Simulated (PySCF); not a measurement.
C5H5F3N (doublet)

```
atom    x (Å)    y (Å)    z (Å)
   F   1.0417   1.0916  -1.3202
   C   1.4722   0.6827  -0.1187
   F   2.6460   0.0685  -0.3075
   F   1.7308   1.7997   0.5860
   C   0.4498  -0.2089   0.5957
   C   0.1676  -1.4141  -0.2930
   C  -1.0555  -1.2943  -0.7377
   C  -1.8063  -0.1328  -0.2228
   N  -0.8485   0.4413   0.7397
   H   0.8712  -0.4571   1.5796
   H   0.9156  -2.1489  -0.5097
   H  -2.0867   0.5588  -1.0250
   H  -2.7108  -0.4383   0.3110
   H  -0.7878   1.4513   0.7004
```

Geometry: GFN2-xTB.

Method: PySCF, UKS B3LYP, pcH-1 on C F H N, non-relativistic, mean-field spin-orbit, GIAO.

What can the converged electron density, electron localisation function and spin density tell about the bonding?

C–C (1.31 Å): the density is about 2.4 e/Å³ at the midpoint; the ELF peaks at about 0.90 between the atoms: a short, multiple covalent bond.
C–N (1.46 Å): ρ at the midpoint is about 1.9 e/Å³; the ELF peaks at about 0.95 between the atoms: a covalent bond.
C–C (1.48 Å): ρ is about 1.8 e/Å³ halfway; the ELF peaks at about 0.95 between the atoms: localised, covalent bonding.
C–H (1.07 Å): the density is about 2.1 e/Å³ at the midpoint; the ELF climbs to about 1 towards the hydrogen, as it does in any bond to H; a covalent bond by its length.
The unpaired spin (1 electron) lies mostly on C7 (about 0.8), in electrons by Hirshfeld's partition.

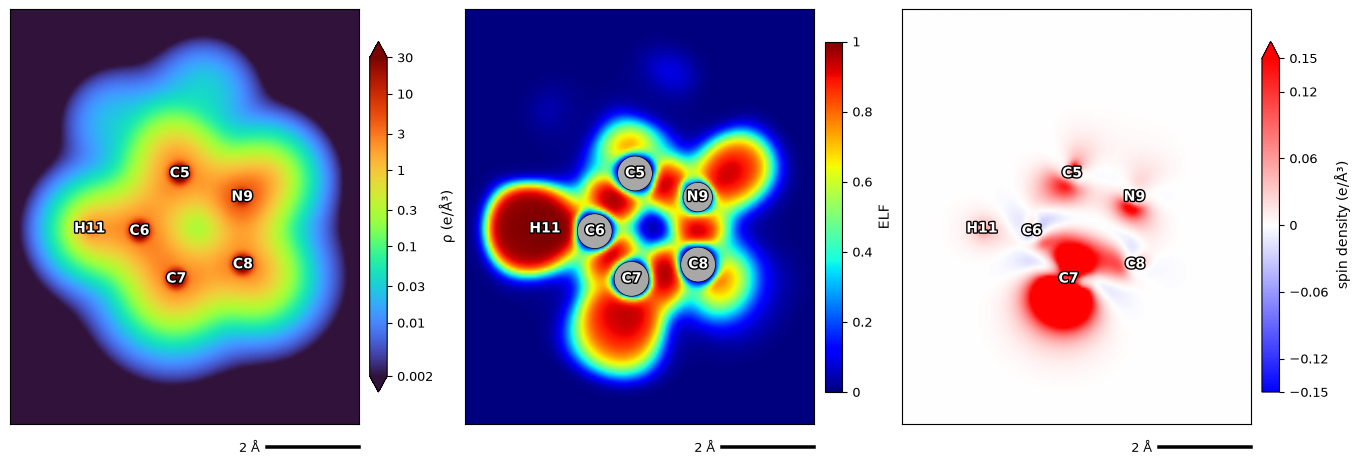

Computed electron density, electron localisation function and spin density on the plane of atoms C5, C6 and H11, in this order. Grey discs cover the atomic cores in the ELF map. 

Timing: the PySCF run behind this (14 atoms in its input) needed 85 s on one thread of Arm Neoverse V1, with a peak memory of 1 GiB. The host was shared with other jobs, which can slow a run.
